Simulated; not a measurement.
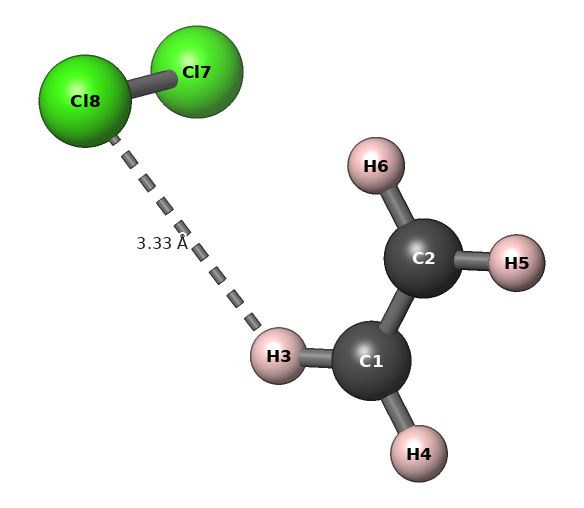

Two molecules or ions; the broken line marks their closest contact (measured against van der Waals radii). Geometry: a pair of rigid molecules at a changed separation. Program: an electronic-structure code.

Which two species are they?

Answer. C2H4 and Cl2 (`C=C.ClCl`).

Give the counterpoise-corrected interaction energy (kcal/mol, monomers kept as in the pair) with RHF-CCSD(T) (frozen core)/def2-TZVPPD; ωB97M-V/def2-TZVPPD; B3LYP-D4/def2-TZVPPD.

```
                                level  interaction energy (kcal/mol)
RHF-CCSD(T) (frozen core)/def2-TZVPPD                           −0.9
                  ωB97M-V/def2-TZVPPD                           −1.0
                 B3LYP-D4/def2-TZVPPD                           −1.0
```

Time and hardware: 9 timed runs behind this (inputs of 2 to 8 atoms) needed 0.75 to 33 s of wall time each (median 2.5 s), on 4 threads of AMD EPYC 9R45. The hosts were shared, so the times are rough. The program was a development build.
